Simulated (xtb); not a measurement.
# GFN2-xTB run of C5H5Cl (SMILES C/C=C1C=C\1Cl)

Aim: the vertical singlet–triplet gap of C5H5Cl at GFN2-xTB, from 2 runs. 

Program for the calculation: xtb 6.7.1.

8 further runs of the same task are left out: 8 set aside as unsound or not needed.

### 1 The system as given

The species is C5H5Cl (11 atoms), meant as a singlet with charge 0. As SMILES, `C/C=C1C=C\1Cl`. The shape is that of a GFN2-xTB optimisation.

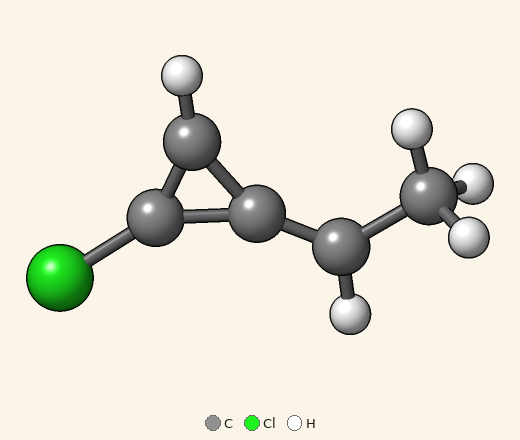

Viewed from a chosen angle; carbon grey, chlorine green, hydrogen white.

### 2 Energy and forces at GFN2-xTB

Contents of .CHRG:

```
0
```

Contents of .UHF:

```
0
```

Contents of struc.xyz:

```xyz
11
C5H5Cl
C      0.54038    -1.06039     1.37640
C      0.65511     0.20063     0.57232
C     -0.10732     0.47317    -0.45779
C     -1.18834     0.14742    -1.39734
C     -0.55272     1.29718    -1.56416
Cl    -0.37217     2.71008    -2.44493
H      1.47480    -1.62032     1.33891
H     -0.25844    -1.68778     0.99052
H      0.33222    -0.82942     2.42078
H      1.41649     0.90280     0.88080
H     -1.94001    -0.53336    -1.71552
```

The run is started by

```sh
$ xtb struc.xyz --grad --gfn 2 > xtb.out
```

Output:

```text
* xtb version 6.7.1
   ID    Z sym.   atoms
    1    6 C      1-5
    2   17 Cl     6
    3    1 H      7-11

           -------------------------------------------------
          |                Calculation Setup                |
           -------------------------------------------------

          program call               : xtb struc.xyz --grad --gfn 2
          coordinate file            : struc.xyz
          omp threads                :                     1

           -------------------------------------------------
          |                 G F N 2 - x T B                 |
           -------------------------------------------------

      * Hamiltonian:
        H0-scaling (s, p, d)           1.850000    2.230000    2.230000
        zeta-weighting                 0.500000
      * Dispersion:
        s8                             2.700000
        a1                             0.520000
        a2                             5.000000
        s9                             5.000000
      * Repulsion:
        kExp                           1.500000    1.000000
        rExp                           1.000000
      * Coulomb:
        alpha                          2.000000
        third order                    shell-resolved
        anisotropic                    true
        a3                             3.000000
        a5                             4.000000
        cn-shift                       1.200000
        cn-exp                         4.000000
        max-rad                        5.000000

          ...................................................
          :                      SETUP                      :
          :.................................................:
          :  # basis functions                  35          :
          :  # atomic orbitals                  34          :
          :  # shells                           18          :
          :  # electrons                        32          :
          :  max. iterations                   250          :
          :  Hamiltonian                  GFN2-xTB          :
          :  restarted?                      false          :
          :  GBSA solvation                  false          :
          :  PC potential                    false          :
          :  electronic temp.          300.0000000     K    :
          :  accuracy                    1.0000000          :
          :  -> integral cutoff          0.2500000E+02      :
          :  -> integral neglect         0.1000000E-07      :
          :  -> SCF convergence          0.1000000E-05 Eh   :
          :  -> wf. convergence          0.1000000E-03 e    :
          :  Broyden damping             0.4000000          :
          :  net charge                          0          :
          :  unpaired electrons                  0          :
          ...................................................

 iter      E             dE          RMSdq      gap      omega  full diag
   1    -17.9187592 -0.179188E+02  0.384E+00    4.04       0.0  T
   2    -17.9354488 -0.166896E-01  0.240E+00    3.13       1.0  T
   3    -17.9312696  0.417913E-02  0.142E+00    3.64       1.0  T
   4    -17.9425763 -0.113066E-01  0.502E-01    3.36       1.0  T
   5    -17.9440390 -0.146271E-02  0.220E-01    3.26       1.0  T
   6    -17.9442794 -0.240397E-03  0.128E-01    3.31       1.0  T
   7    -17.9443307 -0.512882E-04  0.966E-02    3.32       1.0  T
   8    -17.9443625 -0.318270E-04  0.679E-02    3.32       1.0  T
   9    -17.9443891 -0.265918E-04  0.188E-02    3.33       1.6  T
  10    -17.9443903 -0.123888E-05  0.853E-03    3.33       3.5  T
  11    -17.9443904 -0.112176E-06  0.133E-03    3.33      22.6  T
  12    -17.9443904 -0.386537E-08  0.532E-04    3.33      56.7  T
  13    -17.9443904 -0.412008E-09  0.248E-04    3.33     121.6  T

   *** convergence criteria satisfied after 13 iterations ***

         #    Occupation            Energy/Eh            Energy/eV
      -------------------------------------------------------------
         1        2.0000           -1.0707233             -29.1359
       ...           ...                  ...                  ...
        10        2.0000           -0.4763376             -12.9618
        11        2.0000           -0.4756422             -12.9429
        12        2.0000           -0.4545743             -12.3696
        13        2.0000           -0.4419131             -12.0251
        14        2.0000           -0.4310953             -11.7307
        15        2.0000           -0.4079456             -11.1008
        16        2.0000           -0.3607409              -9.8163 (HOMO)
        17                         -0.2384435              -6.4884 (LUMO)
        18                         -0.1622795              -4.4158
        19                         -0.1490671              -4.0563
        20                         -0.0497926              -1.3549
        21                          0.0030933               0.0842
       ...                                ...                  ...
        34                          0.8285417              22.5458
      -------------------------------------------------------------
                  HL-Gap            0.1222975 Eh            3.3279 eV
             Fermi-level           -0.2995922 Eh           -8.1523 eV

 SCC (total)                   0 d,  0 h,  0 min,  0.005 sec
 SCC setup                      ...        0 min,  0.000 sec (  1.189%)
 Dispersion                     ...        0 min,  0.000 sec (  0.747%)
 classical contributions        ...        0 min,  0.000 sec (  0.226%)
 integral evaluation            ...        0 min,  0.001 sec ( 15.829%)
 iterations                     ...        0 min,  0.003 sec ( 49.950%)
 molecular gradient             ...        0 min,  0.002 sec ( 30.664%)
 printout                       ...        0 min,  0.000 sec (  1.268%)

         :::::::::::::::::::::::::::::::::::::::::::::::::::::
         ::                     SUMMARY                     ::
         :::::::::::::::::::::::::::::::::::::::::::::::::::::
         :: total energy             -17.679485780149 Eh    ::
         :: gradient norm              0.000664195467 Eh/a0 ::
         :: HOMO-LUMO gap              3.327883023048 eV    ::
         ::.................................................::
         :: SCC energy               -17.944389700083 Eh    ::
         :: -> isotropic ES            0.004858605307 Eh    ::
         :: -> anisotropic ES          0.000413067179 Eh    ::
         :: -> anisotropic XC          0.007980356440 Eh    ::
         :: -> dispersion             -0.006809266135 Eh    ::
         :: repulsion energy           0.264903919934 Eh    ::
         :: add. restraining           0.000000000000 Eh    ::
         :: total charge              -0.000000000000 e     ::
         :::::::::::::::::::::::::::::::::::::::::::::::::::::

           -------------------------------------------------
          |                Property Printout                |
           -------------------------------------------------

    * Orbital Energies and Occupations

         #    Occupation            Energy/Eh            Energy/eV
      -------------------------------------------------------------
         1        2.0000           -1.0707233             -29.1359
       ...           ...                  ...                  ...
         4        2.0000           -0.5848693             -15.9151
         5        2.0000           -0.5732678             -15.5994
         6        2.0000           -0.5485971             -14.9281
         7        2.0000           -0.5130671             -13.9613
         8        2.0000           -0.5117344             -13.9250
         9        2.0000           -0.4999640             -13.6047
        10        2.0000           -0.4763376             -12.9618
        11        2.0000           -0.4756422             -12.9429
        12        2.0000           -0.4545743             -12.3696
        13        2.0000           -0.4419131             -12.0251
        14        2.0000           -0.4310953             -11.7307
        15        2.0000           -0.4079456             -11.1008
        16        2.0000           -0.3607409              -9.8163 (HOMO)
        17                         -0.2384435              -6.4884 (LUMO)
        18                         -0.1622795              -4.4158
        19                         -0.1490671              -4.0563
        20                         -0.0497926              -1.3549
        21                          0.0030933               0.0842
        22                          0.0031062               0.0845
        23                          0.0072044               0.1960
        24                          0.0194354               0.5289
        25                          0.0779962               2.1224
        26                          0.1328838               3.6160
        27                          0.1677059               4.5635
       ...                                ...                  ...
        34                          0.8285417              22.5458
      -------------------------------------------------------------
                  HL-Gap            0.1222975 Eh            3.3279 eV
             Fermi-level           -0.2995922 Eh           -8.1523 eV

     #   Z          covCN         q      C6AA      α(0)
     1   6 C        3.757    -0.100    22.460     6.757
     2   6 C        2.883    -0.074    29.852     8.957
     3   6 C        2.945     0.001    28.002     8.679
     4   6 C        2.891    -0.048    29.184     8.857
     5   6 C        2.852     0.108    25.613     8.295
     6  17 Cl       0.897    -0.114   102.682    15.502
     7   1 H        0.925     0.040     2.452     2.449
     8   1 H        0.925     0.038     2.475     2.460
     9   1 H        0.925     0.040     2.452     2.449
    10   1 H        0.926     0.035     2.511     2.478
    11   1 H        0.927     0.074     2.042     2.235

 Mol. C6AA /au·bohr⁶  :       1916.487208
 Mol. C8AA /au·bohr⁸  :      53697.388407
 Mol. α(0) /au        :         69.117595

Wiberg/Mayer (AO) data.
largest (>0.10) Wiberg bond orders for each atom

 ---------------------------------------------------------------------------
     #   Z sym  total        # sym  WBO       # sym  WBO       # sym  WBO
 ---------------------------------------------------------------------------
     1   6 C    3.994 --     2 C    1.018     8 H    0.988     9 H    0.976
                             7 H    0.976
     2   6 C    3.967 --     3 C    1.831     1 C    1.018    10 H    0.955
     3   6 C    3.924 --     2 C    1.831     5 C    1.002     4 C    0.972
     4   6 C    3.937 --     5 C    1.746     3 C    0.972    11 H    0.961
                             6 Cl   0.130
     5   6 C    3.884 --     4 C    1.746     6 Cl   1.033     3 C    1.002
     6  17 Cl   1.228 --     5 C    1.033     4 C    0.130
     7   1 H    0.998 --     1 C    0.976
     8   1 H    0.999 --     1 C    0.988
     9   1 H    0.998 --     1 C    0.976
    10   1 H    0.999 --     2 C    0.955
    11   1 H    0.995 --     4 C    0.961
 ---------------------------------------------------------------------------

Topologies differ in total number of bonds
Writing topology from bond orders to xtbtopo.mol

molecular dipole:
                 x           y           z       tot (Debye)
 q only:       -0.178      -0.479       0.166
   full:       -0.237      -0.189      -0.123       0.830
molecular quadrupole (traceless):
                xx          xy          yy          xz          yz          zz
 q only:        2.289       0.674      -2.067       1.067       2.943      -0.223
  q+dip:        0.697       1.732      -0.665       2.850       0.071      -0.031
   full:        0.498       0.857      -0.545       1.569       0.194       0.046

           -------------------------------------------------
          | TOTAL ENERGY              -17.679485780149 Eh   |
          | GRADIENT NORM               0.000664195467 Eh/α |
          | HOMO-LUMO GAP               3.327883023048 eV   |
           -------------------------------------------------

------------------------------------------------------------------------
------------------------------------------------------------------------
 total:
 * wall-time:     0 d,  0 h,  0 min,  0.011 sec
 *  cpu-time:     0 d,  0 h,  0 min,  0.011 sec
 * ratio c/w:     1.000 speedup
 SCF:
 * wall-time:     0 d,  0 h,  0 min,  0.005 sec
 *  cpu-time:     0 d,  0 h,  0 min,  0.005 sec
 * ratio c/w:     1.000 speedup
```

Standard error:

```text
normal termination of xtb
```

It took 0.025 s on 1 thread of Intel Xeon 6975P-C (Granite Rapids), shared host.

[end of part 1 of 2]
